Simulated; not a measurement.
```xyz
6
charge 1, multiplicity 1
F     0.9012   -1.7087   -0.4357
C     0.3798   -0.8465    0.3137
F     0.4073   -1.2063    1.5164
Al   -0.4504    1.0032   -0.3720
H     0.7165    2.0360   -0.3540
H    -1.9544    0.7223   -0.6684
```

Work out the structure from the coordinates.

The species is CH₂AlF₂⁺. The point group is C2v. Coordination: 1 C trigonal planar; 1 Al trigonal planar.

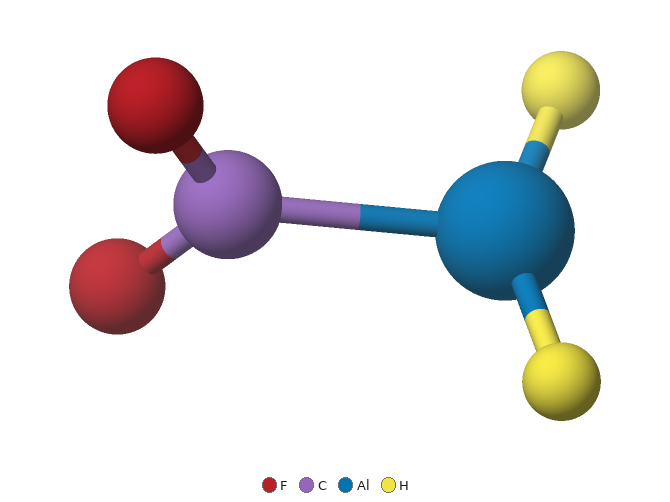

(Drawn from a calculation with the program.)

Cost: the PBE0-D4/def2-TZVPP run behind this (6 atoms in its input) needed 1.7 s of wall time on 2 threads of Intel Xeon Platinum 8488C. The host was shared, so the time is rough. The program was a development build.
